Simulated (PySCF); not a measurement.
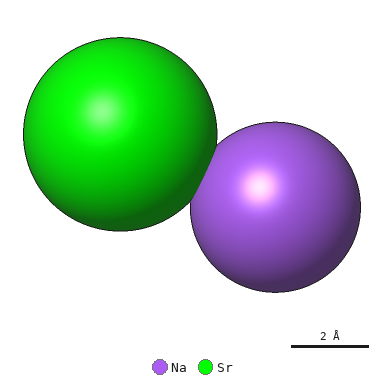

A diatomic species, drawn at its MP2/3-21G (ROHF) bond length. Charge 0, doublet. Singly occupied orbitals: σ↑. Program: PySCF 2.14.0; non-relativistic.

Give the equilibrium distance, the harmonic wavenumber and the dissociation energy to ground-configuration atoms with CCSD(T)/3-21G (ROHF); M06-2X/3-21G (UKS); MP2/3-21G (ROHF); PBE/3-21G (UKS); SCS-MP2/3-21G (ROHF); wB97X/3-21G (UKS).

The species is NaSr.

```json
{"level": "CCSD(T)/3-21G (ROHF)", "r_e (Å)": "4.283", "ω_e (cm⁻¹)": "58", "D_e (eV)": "0.09"}
{"level": "M06-2X/3-21G (UKS)", "r_e (Å)": "3.830", "ω_e (cm⁻¹)": "101", "D_e (eV)": "0.35"}
{"level": "MP2/3-21G (ROHF)", "r_e (Å)": "4.516", "ω_e (cm⁻¹)": "40", "D_e (eV)": "0.05"}
{"level": "PBE/3-21G (UKS)", "r_e (Å)": "3.928", "ω_e (cm⁻¹)": "93", "D_e (eV)": "0.31"}
{"level": "SCS-MP2/3-21G (ROHF)", "r_e (Å)": "4.536", "ω_e (cm⁻¹)": "39", "D_e (eV)": "0.05"}
{"level": "wB97X/3-21G (UKS)", "r_e (Å)": "4.026", "ω_e (cm⁻¹)": "84", "D_e (eV)": "0.17"}
```
